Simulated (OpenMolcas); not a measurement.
# A workflow on SO2 (sulfur dioxide)

We compute a single-point energy (HF/STO-3G), then a single-point energy (CASSCF(2,2)/STO-3G), then a single-point energy (CASPT2(2,2)/STO-3G), then the energy (SC-NEVPT2(2,2)/STO-3G), then a single-point energy (MRCI(2,2)/STO-3G) of SO2 (sulfur dioxide). 

The calculation is run with OpenMolcas 26.06.

1 further run of the same task is left out (it didn't finish).

## (1) The structure to begin with

SO2: 3 atoms, total charge 0, spin state singlet. As SMILES, `O=S=O`. Geometry: relaxed at PBE0-D4/def2-TZVP.

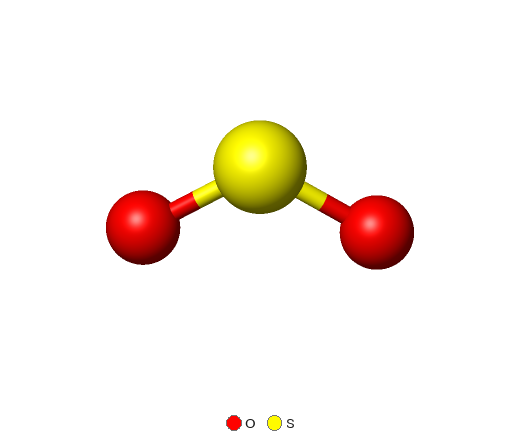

The structure, seen from a chosen angle (oxygen red, sulfur yellow).

## (2) The energy at HF/STO-3G (run 1)

Input file coord.xyz:

```xyz
3

O     -0.974420     0.645900    -0.459510
S      0.269520     0.357380     0.186790
O      0.704900    -1.003280     0.272720
```

Input file step1.inp:

```
&GATEWAY
  BASLIB=$CurrDir
  COORD=coord.xyz
  BASIS=STO-3G
  GROUP=NoSym

&SEWARD

&SCF
  PRORBITALS=1 1
```

The basis set STO-3G is read from a file made from the Basis Set Exchange's data (not shown).

The run is started by

```console
export MOLCAS_MEM=1860
pymolcas step1.inp > step1.log
```

What it wrote:

```text
--- Start Module: gateway ---
[...]
--- Stop Module: gateway /rc=_RC_ALL_IS_WELL_ ---
--- Start Module: seward ---
[...]
      Basis functions           19
--- Stop Module: seward /rc=_RC_ALL_IS_WELL_ ---
--- Start Module: scf ---
[...]
       Convergence after  10 Iterations
[...]
::    Total SCF energy                               -540.6026925563
[...]
      Total spin, S                                     0.0000000000
[...]
      Total electronic charge=   32.000000
      Total            charge=   -0.000000
[...]
      Dipole Moment (debye):
      Origin of the operator (angstrom)=    0.0673    0.0893    0.0467
                   X=  9.7582E-01               Y=  1.2939E+00               Z=  6.7629E-01           Total=  1.7561E+00
      Quadrupole Moment (debye*angstrom):
[...]
--- Stop Module: scf /rc=_RC_ALL_IS_WELL_ ---
[...]
```

Run time: 1.6 s. Hardware: 1 thread of Arm Neoverse V1, shared host; peak memory 0.37 GiB.

## (3) The energy at CASSCF(2,2)/STO-3G (run 2)

coord.xyz is that of step 2.

Input file step2.inp:

```
>>> EXPORT MOLCAS_PRINT=2

&GATEWAY
 BasLib=$CurrDir
 Coord=coord.xyz
 Basis=STO-3G
 Group=NoSym

&SEWARD

&RASSCF
 FileOrb=$CurrDir/step1.ScfOrb
 Spin=1
 Nactel=2 0 0
 Inactive=15
 Ras2=2
 OrbListing=Nothing
```

The basis set STO-3G is read from a file made from the Basis Set Exchange's data (not shown).

The run is started by

```console
export MOLCAS_MEM=1860
pymolcas step2.inp > step2.log
```

What it wrote:

```text
--- Start Module: gateway ---
[...]
--- Stop Module: gateway /rc=_RC_ALL_IS_WELL_ ---
--- Start Module: seward ---
[...]
      Basis functions           19
--- Stop Module: seward /rc=_RC_ALL_IS_WELL_ ---
--- Start Module: rasscf ---
[...]
      Number of active orbitals                  2
[...]
      Spin quantum number                      0.0
[...]
      Active orbitals                            2
[...]
      Number of CSFs                             3
[...]
      Number of root(s) required                 1
[...]
      Convergence after 12 iterations
[...]
      printout of CI-coefficients larger than  0.05 for root  1
      energy=    -540.698604
      conf/sym  11     Coeff  Weight
             1  20  -0.90161 0.81290
             3  02   0.43256 0.18710
      Natural orbitals and occupation numbers for root  1
      sym 1:   1.625791   0.374209
      ************************************************************************************************************************
      *                                                    Final results                                                     *
[...]
::    RASSCF root number  1 Total energy:   -540.69860448
[...]
      Total electronic charge=   32.000000
      Total            charge=   -0.000000
[...]
      Dipole Moment (debye):
      Origin of the operator (angstrom)=    0.0673    0.0893    0.0467
                   X=  4.6302E-01               Y=  6.1396E-01               Z=  3.2089E-01           Total=  8.3325E-01
      Quadrupole Moment (debye*angstrom):
[...]
--- Stop Module: rasscf /rc=_RC_ALL_IS_WELL_ ---
[...]
```

Wall time 1.7 s (1 thread of Arm Neoverse V1, shared host); peak memory 0.37 GiB.

## (4) A single-point energy at CASPT2(2,2)/STO-3G (run 3)

coord.xyz is that of step 3.

Input file step3.input:

```
&GATEWAY
 BASLIB=$CurrDir
 COORD=coord.xyz
 BASIS=STO-3G
 GROUP=NoSym

&SEWARD

&RASSCF
 FILEORB=$CurrDir/step2.RasOrb
 SPIN=1
 NACTEL=2 0 0
 INACTIVE=15
 RAS2=2
 ORBLISTING=Nothing

&CASPT2
 IMAGINARY=0.1
 FROZEN=7
```

The basis set STO-3G is read from a file made from the Basis Set Exchange's data (not shown).

The run is started by

```console
export MOLCAS_MEM=1860
pymolcas step3.input > step3.log
```

What it wrote:

```text
--- Start Module: gateway ---
[...]
--- Stop Module: gateway /rc=_RC_ALL_IS_WELL_ ---
[...]
      Basis functions           19
[...]
--- Start Module: rasscf ---
[...]
      Number of active orbitals                  2
[...]
      Spin quantum number                      0.0
[...]
      Active orbitals                            2
[...]
      Number of CSFs                             3
[...]
      Number of root(s) required                 1
[...]
      Convergence after  4 iterations
[...]
      printout of CI-coefficients larger than  0.05 for root  1
      energy=    -540.698604
      conf/sym  11     Coeff  Weight
             1  20  -0.90161 0.81289
             3  02   0.43256 0.18711
      Natural orbitals and occupation numbers for root  1
      sym 1:   1.625786   0.374214
      ************************************************************************************************************************
      *                                                    Final results                                                     *
[...]
::    RASSCF root number  1 Total energy:   -540.69860448
[...]
      Total electronic charge=   32.000000
      Total            charge=   -0.000000
[...]
      Dipole Moment (debye):
      Origin of the operator (angstrom)=    0.0673    0.0893    0.0467
                   X=  4.6303E-01               Y=  6.1397E-01               Z=  3.2090E-01           Total=  8.3326E-01
      Quadrupole Moment (debye*angstrom):
[...]
--- Stop Module: rasscf /rc=_RC_ALL_IS_WELL_ ---
--- Start Module: caspt2 ---
[...]
 ###    WARNING: User changed nr of frozen orbitals.                         ###
 ###############################################################################
[...]
      E2 (Variational):          -0.0866698572
      Total energy:            -540.7852743354
[...]
      Reference weight:           0.95426
[...]
::    CASPT2 Root  1     Total energy:   -540.78527434
[...]
--- Stop Module: caspt2 /rc=_RC_ALL_IS_WELL_ ---
[...]
```

Wall time 1.6 s (1 thread of Arm Neoverse V1, shared host); peak memory 0.37 GiB.

## (5) The energy at SC-NEVPT2(2,2)/STO-3G (run 4)

coord.xyz is that of step 4.

Input file step4.inp:

```
* O2S NEVPT2

&GATEWAY
  BasLib = $CurrDir
  Coord = coord.xyz
  Basis = STO-3G
  Group = NoSym

&SEWARD

&RASSCF
  FileOrb = $CurrDir/step2.RasOrb
  Spin = 1
  Nactel = 2 0 0
  Inactive = 15
  Ras2 = 2
  OrbListing = Nothing

&CASPT2
  SC-NEVPT2
  Frozen = 7
```

The basis set STO-3G is read from a file made from the Basis Set Exchange's data (not shown).

The run is started by

```console
export MOLCAS_MEM=1860
pymolcas step4.inp > step4.log
```

What it wrote:

```text
--- Start Module: gateway ---
[...]
--- Stop Module: gateway /rc=_RC_ALL_IS_WELL_ ---
[...]
      Basis functions           19
[...]
--- Start Module: rasscf ---
[...]
      Number of active orbitals                  2
[...]
      Spin quantum number                      0.0
[...]
      Active orbitals                            2
[...]
      Number of CSFs                             3
[...]
      Number of root(s) required                 1
[...]
      Convergence after  4 iterations
[...]
      printout of CI-coefficients larger than  0.05 for root  1
      energy=    -540.698604
      conf/sym  11     Coeff  Weight
             1  20  -0.90161 0.81289
             3  02   0.43256 0.18711
      Natural orbitals and occupation numbers for root  1
      sym 1:   1.625786   0.374214
      ************************************************************************************************************************
      *                                                    Final results                                                     *
[...]
::    RASSCF root number  1 Total energy:   -540.69860448
[...]
      Total electronic charge=   32.000000
      Total            charge=   -0.000000
[...]
      Dipole Moment (debye):
      Origin of the operator (angstrom)=    0.0673    0.0893    0.0467
                   X=  4.6303E-01               Y=  6.1397E-01               Z=  3.2090E-01           Total=  8.3326E-01
      Quadrupole Moment (debye*angstrom):
[...]
--- Stop Module: rasscf /rc=_RC_ALL_IS_WELL_ ---
--- Start Module: caspt2 ---
[...]
 ###    WARNING: User changed nr of frozen orbitals.                         ###
 ###############################################################################
[...]
      E2 (Variational):          -0.0801573592
[...]
      E2 (Variational):          -0.0800287776
      Total energy:            -540.7786332558
[...]
      Reference weight:           0.96194
[...]
::    SC-NEVPT2 Root  1     Total energy:   -540.77863326
[...]
--- Stop Module: caspt2 /rc=_RC_ALL_IS_WELL_ ---
[...]
```

Run time: 1.6 s. Hardware: 1 thread of Arm Neoverse V1, shared host; peak memory 0.37 GiB.

## (6) The energy at MRCI(2,2)/STO-3G (run 5)

coord.xyz is that of step 5.

Input file step5.inp:

```
&gateway
baslib = $CurrDir
coord = coord.xyz
basis = STO-3G
group = NoSym
&seward
&rasscf
fileorb = $CurrDir/step2.RasOrb
spin = 1
nactel = 2 0 0
inactive = 15
ras2 = 2
orblisting = Nothing
&motra
lumorb
frozen = 7
&guga
electrons = 18
spin = 1
inactive = 8
active = 2
ciall = 1
&mrci
sdci
```

The basis set STO-3G is read from a file made from the Basis Set Exchange's data (not shown).

The run is started by

```console
export MOLCAS_MEM=1860
pymolcas step5.inp > step5.log
```

What it wrote:

```text
--- Start Module: gateway ---
[...]
--- Stop Module: gateway /rc=_RC_ALL_IS_WELL_ ---
[...]
      Basis functions           19
[...]
      Number of active orbitals                  2
[...]
      Spin quantum number                      0.0
[...]
      Active orbitals                            2
[...]
      Number of CSFs                             3
[...]
      Number of root(s) required                 1
[...]
      Convergence after  4 iterations
[...]
      printout of CI-coefficients larger than  0.05 for root  1
      energy=    -540.698604
      conf/sym  11     Coeff  Weight
             1  20  -0.90161 0.81289
             3  02   0.43256 0.18711
      Natural orbitals and occupation numbers for root  1
      sym 1:   1.625786   0.374214
      ************************************************************************************************************************
      *                                                    Final results                                                     *
[...]
::    RASSCF root number  1 Total energy:   -540.69860448
[...]
      Dipole Moment (debye):
      Origin of the operator (angstrom)=    0.0673    0.0893    0.0467
                   X=  4.6303E-01               Y=  6.1397E-01               Z=  3.2090E-01           Total=  8.3326E-01
      Quadrupole Moment (debye*angstrom):
[...]
      *** WARNING: Default frozen orbitals is overwritten by user input.
      *** Default values:   7
[...]
--- Start Module: guga ---
[...]
--- Stop Module: guga /rc=_RC_ALL_IS_WELL_ ---
--- Start Module: mrci ---
[...]
       (But an ACPF correction will be computed)
       USE THE DEFAULT ACPF G-VALUE GFAC=  0.11111111111111110
[...]
                      CI ENERGY:  -540.80517942
[...]
                ACPF CORRECTION:    -0.00858854
[...]
      Total electronic charge=   32.000000
      Total            charge=   -0.000000
[...]
     ACPF CORRECTION:     -0.00858854
[...]
  CI State   1     Total energy:   -540.80517942     QDav:     -0.00976043     QACPF:     -0.00858854
[...]
--- Stop Module: mrci /rc=_RC_ALL_IS_WELL_ ---
[...]
```

It took 1.9 s on 1 thread of Arm Neoverse V1, shared host; peak memory 0.37 GiB.

## (7) Outcome

| quantity | value |
| --- | --- |
| run 1, HF/STO-3G: total energy | -540.60269 Eh |
| run 1, HF/STO-3G: dipole moment | 1.76 D |
| run 1, HF/STO-3G: HOMO energy | -7.68 eV |
| run 1, HF/STO-3G: LUMO energy | 4.68 eV |
| run 1, HF/STO-3G: HOMO–LUMO gap | 12.36 eV |
| run 2, CASSCF(2,2)/STO-3G: total energy | -540.69860 Eh |
| run 2, CASSCF(2,2)/STO-3G: dipole moment (CASSCF density) | 0.83 D |
| run 3, CASPT2(2,2)/STO-3G: total energy | -540.78527 Eh |
| run 3, CASPT2(2,2)/STO-3G: dipole moment (CASSCF density) | 0.83 D |
| run 4, SC-NEVPT2(2,2)/STO-3G: total energy | -540.77863 Eh |
| run 4, SC-NEVPT2(2,2)/STO-3G: dipole moment (CASSCF density) | 0.83 D |
| run 5, MRCI(2,2)/STO-3G: total energy | -540.80518 Eh |
| run 5, MRCI(2,2)/STO-3G: dipole moment (CASSCF density) | 0.83 D |

In words: Mulliken charges (run 2, CASSCF(2,2)/STO-3G) run from -0.35 on O1 to +0.71 on S2; they depend strongly on the basis. Mulliken charges (run 3, CASPT2(2,2)/STO-3G) of the CASSCF density run from -0.35 on O1 to +0.71 on S2. Mulliken charges (run 5, MRCI(2,2)/STO-3G) of the CASSCF density run from -0.35 on O1 to +0.71 on S2.
